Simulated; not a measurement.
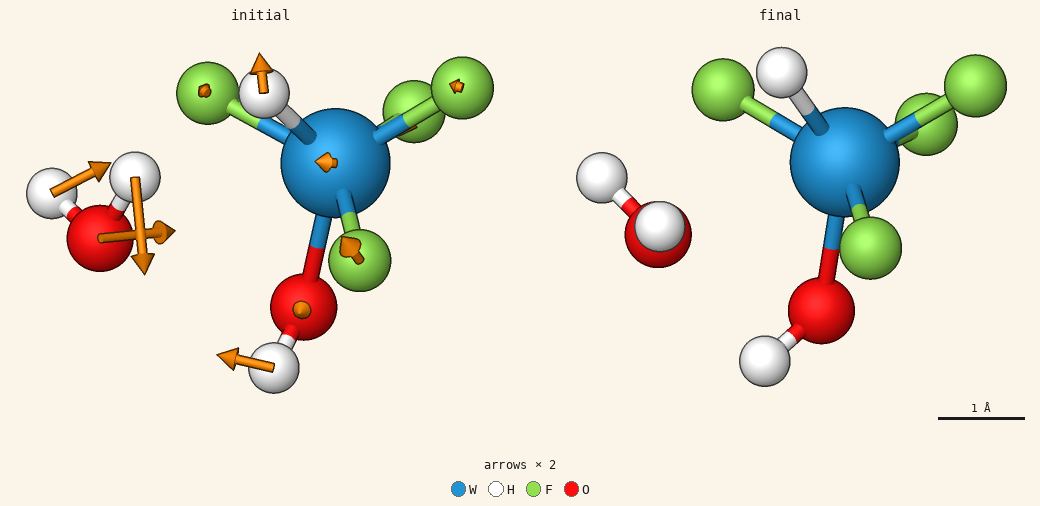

The structure of WH4O2F4 before (left) and after (right) a relaxation, at one scale. The orange arrows give the displacements, 2 times their true length.

The picture is a ball-and-stick view, seen at a tilt.

The run was meant to prepare an end point of a later path (reaction) calculation, from a guessed geometry; whether the relaxed structure still is that end point isn't judged here.

Computed with an electronic-structure code, RKS revPBE/def2-SVP. Set-up: no spin polarisation; force threshold 0.03 eV/Å; at most 50 steps.

Describe what moved and what it gained.

Answer. The energy falls by 0.285 eV in 10 accepted moves (12 points after the start). Largest force component: 0.72 eV/Å at the start, 0.023 eV/Å at the end. The line search rejected the trial steps at points 1, 9 of the run, counted from 0. An H atom moves most after the best rigid fit: 0.58 Å. By element the largest moves are H 0.58 Å, O 0.55 Å, F 0.25 Å, W 0.15 Å. Among the contacts that change: O–W 3.131 → 2.476 Å, H–W 3.379 → 2.881 Å, H–W 2.954 → 2.914 Å, F–W 1.887 → 1.904 Å. Among the angles between lasting bonds that change: H–W–O 129.7° → 139.2°, O–W–F 137.8° → 133.3°, O–W–F 91.5° → 87.1°. Among other motions, groups turn about O–W by about 25°.

The revPBE/def2-SVP relaxation behind this (11 atoms in its input) needed 9.9 s of wall time on 4 threads of AMD EPYC 9R45 (Zen 5), with a peak memory of 0.21 GiB. Command: `dft run input.yaml --threads 4 --pin off --max-ram 5120MiB --backend cpu --events-out ev --progress --plain --runs-dir out`. The host was shared with other jobs. The program was a development build.
